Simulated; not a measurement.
# Neighbours in NaI, shell by shell

NaI in the cubic space group Pm3̄m, with a = 3.989 Å. This is the relaxed structure, by PBEsol.

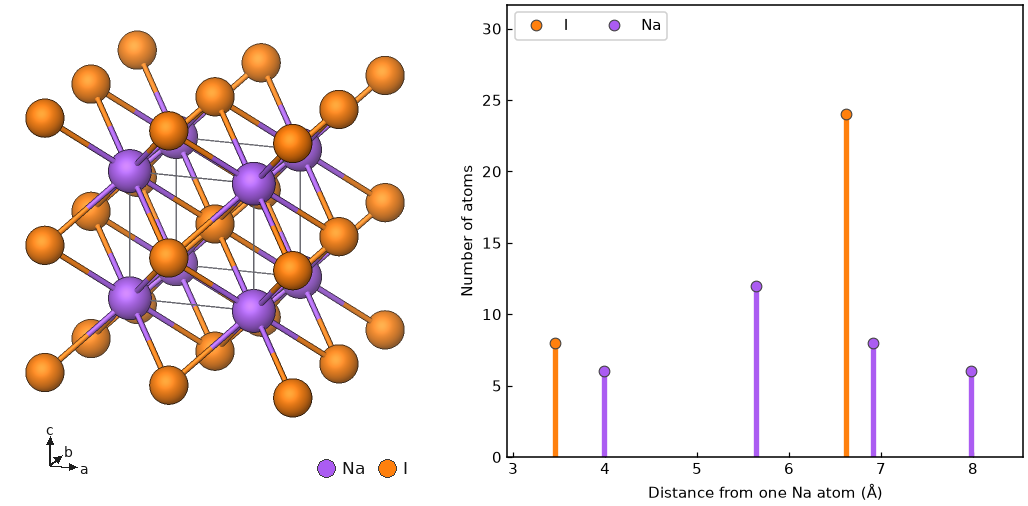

Counting outward from one Na, the atoms come in shells: 8 I at 3.45 Å, 6 Na at 3.99 Å, 12 Na at 5.64 Å and 24 I at 6.62 Å. A pair distribution function has its peaks at these distances, each broadened by the atoms' motion. The nearest other Na atoms lie 3.99 Å away, 1.15 times as far as the first shell.

| distance (Å) | element | atoms |
| --- | --- | --- |
| 3.455 | I | 8 |
| 3.989 | Na | 6 |
| 5.642 | Na | 12 |
| 6.615 | I | 24 |
| 6.909 | Na | 8 |
| 7.978 | Na | 6 |

The structure was constructed for the calculation and doesn't come from an experiment.

Cost of the run (cell relaxation, PBEsol, NaI, 2 atoms, k-mesh 6×6×6, cutoff 420 eV): 1.1 s of wall time on 4 threads of AMD EPYC 7R13 (Zen 3), shared host.
